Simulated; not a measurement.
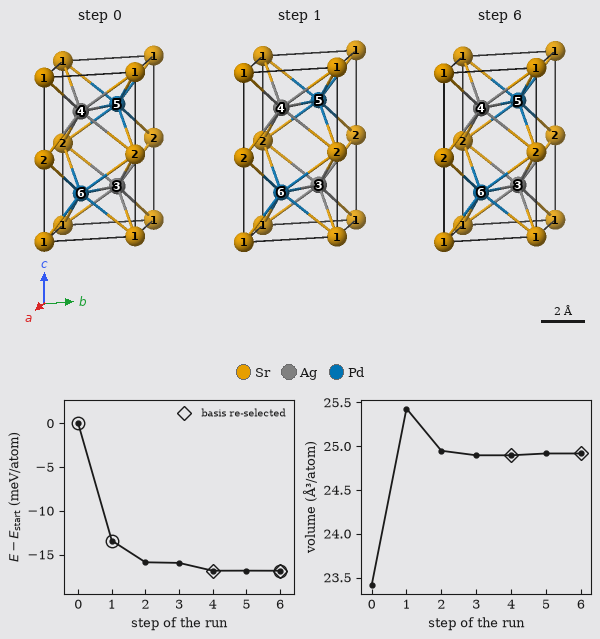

Frames of a relaxation of a crystal of SrAgPd (a generated structure, set up in P6_3/mmc), marked on the history of the run. The picture is a ball-and-stick view of the cell of the calculation, seen slightly off an axis.

The start is a swapped structure.

Method: DFT, PAW plane waves, r2SCAN+U. Settings: plane-wave cutoff 500 eV; k-point mesh 9 × 9 × 5; occupations fermi dirac; smearing width 0.1 eV; no spin polarisation; U = 3.11 eV on Pd d; cell and atoms relaxed; at most 80 steps.

### Describe the path.

No atom moves by more than 0.005 Å relative to the cell. The volume changes by +6.4 %, with a = b 4.535 → 4.615 Å (+1.8 %), c 7.887 → 8.105 Å (+2.8 %). Some distances before and after: Sr1–Pd5 3.278 → 3.347 Å, Sr1–Ag3 3.278 → 3.347 Å, Ag3–Pd6 2.618 → 2.665 Å. The space group stays P6_3/mmc (No. 194). After 4 accepted moves (6 points after the start) the energy has fallen by 16.8 meV per atom. All forces vanish by symmetry, so only the cell relaxes. The pressure goes from 3.94 to 0.00 GPa. At 2 points the geometry stayed and the basis and grid were re-selected for the new cell (energy shift of 0.9 meV per atom at most each time). From step 0 to 1: volume +8.6 %, energy −13.4 meV per atom. From step 1 to 6: volume −2.0 %, energy −3.4 meV per atom.

```
step  E − E(0), meV/atom  pressure, GPa  volume, Å³/atom                      note
   0                0.00           3.94           23.409                          
   1              -13.40          -1.23           25.430                          
   2              -15.88          -0.14           24.948                          
   3              -15.95           0.01           24.896                          
   4              -16.84           0.03           24.896  same geometry, new basis
   5              -16.84           0.00           24.917                          
   6              -16.84           0.00           24.917  same geometry, new basis
```

Run time: the run behind this (6 atoms in its input) took 5.6 min on 2 threads of Arm Neoverse N1, with a peak memory of 1.2 GiB. The command was `dft run input.yaml --threads 2 --pin off --max-ram 2560MiB --backend cpu --events-out ev --progress --plain --runs-dir out`. The host was shared with other jobs. The program was a development build.
